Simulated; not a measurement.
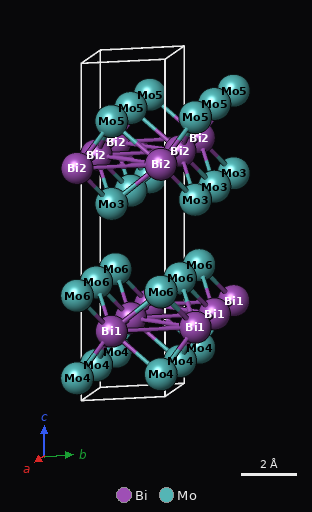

Crystalline BiMo₂ (built on the 2H molybdenite_194 type) (coarse preliminary run), before the relaxation. The picture is a ball-and-stick view of the cell of the calculation, repeated 3 × 2 × 1 with one cell outlined, seen slightly off an axis.

Case: 2H molybdenite type (P6_3/mmc, No. 194).

Method: DFT PBE, scalar-relativistic, plane waves, PAW.

Input
```yaml
crystal:
  lattice:
    - [3.2263666249, 0.0, 0.0]
    - [-1.6131833124, 2.7941154591, 0.0]
    - [0.0, 0.0, 12.5492431364]
  atoms:
    - { symbol: Bi, position: [0.3333333333, 0.6666666667, 0.25] }
    - { symbol: Bi, position: [0.6666666667, 0.3333333333, 0.75] }
    - { symbol: Mo, position: [0.3333333333, 0.6666666667, 0.6275] }
    - { symbol: Mo, position: [0.6666666667, 0.3333333333, 0.1275] }
    - { symbol: Mo, position: [0.3333333333, 0.6666666667, 0.8725] }
    - { symbol: Mo, position: [0.6666666667, 0.3333333333, 0.3725] }
basis:
  ecutwfc: 420
kpoints:
  mp_grid: { grid: [6, 6, 2] }
hamiltonian:
  xc: pbe
scf:
  occupations: { method: gaussian, width: 0.1 }
  lower_state_search: "off"
output:
  forces: true
  stress: true
  eigenvalues: true
relax:
  adjacent_minimum: "off"
  f_tol: 0.04
  max_steps: 70
  cell: { stress_tol: 0.4 }
```

Launched with:
```bash
dft run input.yaml --threads 1 --pin off --max-ram 2560MiB --backend cpu --events-out ev --progress --plain --runs-dir out
```

Q: Predict the outcome.

A: The largest moves relative to the cell, 0.90 Å, are those of Mo3, Mo4, Mo5 and Mo6. Mo6 goes along +c. Bi stays in place. Cell: a = b 3.226 → 3.263 Å (+1.1 %), c 12.549 → 13.496 Å (+7.5 %). Volume +10.0 %. Among the contacts that change: Mo3–Mo5 3.075 → 5.110 Å, Mo3–Mo6 3.703 → 2.496 Å, Bi1–Mo4 2.415 → 3.174 Å, Bi1–Bi1 3.226 → 3.263 Å. New near contacts form: Mo3–Mo6 (3.70 → 2.50 Å), Mo4–Mo5 (3.70 → 2.50 Å). Among the angles between lasting bonds that change: Bi1–Mo4–Bi1 83.8° → 61.9°. The space group stays P6_3/mmc (No. 194). After 9 accepted moves (11 points after the start) the energy has fallen by 2534 meV per atom. Largest force component: 11 eV/Å at the start, 0.03 eV/Å at the end. The pressure goes from 60.63 to −0.02 GPa. The line search rejected the trial step at point 5 of the run, counted from 0. At 1 point the geometry stayed and the basis and grid were re-selected for the new cell (energy shift of 0.5 meV per atom at most each time).

Step by step:

```csv
step,"E − E(0), meV/atom","largest force component, eV/Å","pressure, GPa","volume, Å³/atom",note
0,0.00,10.6075,60.63,18.855,
1,-1362.32,5.3185,9.79,20.626,
2,-1966.05,3.9446,-0.02,19.899,
3,-2347.90,1.7250,2.40,18.955,
4,-2441.56,1.2013,0.47,19.407,
5,-2423.69,2.9966,10.00,20.059,rejected
6,-2492.98,1.0212,-0.32,20.032,
7,-2514.07,1.2692,4.84,20.302,
8,-2532.07,0.1371,1.08,20.517,
9,-2533.03,0.0517,-0.85,20.956,
10,-2533.77,0.0299,0.00,20.737,
11,-2534.32,0.0304,-0.02,20.737,"same geometry, new basis"
```

The structure at the end:

```
Bi Mo
1.0
     3.26278    0.00000    0.00000
    -1.63139    2.82565    0.00000
     0.00000    0.00000   13.49559
Bi Mo
2 4
Direct
  0.33333 0.66667 0.25000
  0.66667 0.33333 0.75000
  0.33333 0.66667 0.56068
  0.66667 0.33333 0.06068
  0.33333 0.66667 0.93932
  0.66667 0.33333 0.43932
```

After the run, drawn alike:

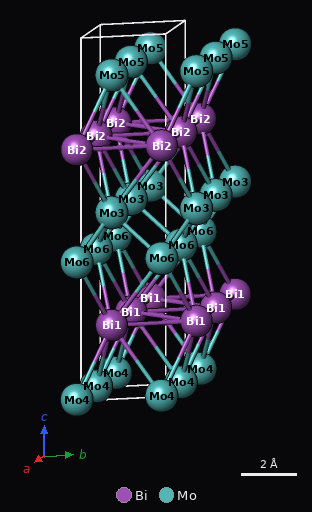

Timing: the PBE cell relaxation behind this (6 atoms in its input) needed 72 s of wall time on one thread of Arm Neoverse V1, with a peak memory of 0.42 GiB. The host was shared, and the program was a development build.
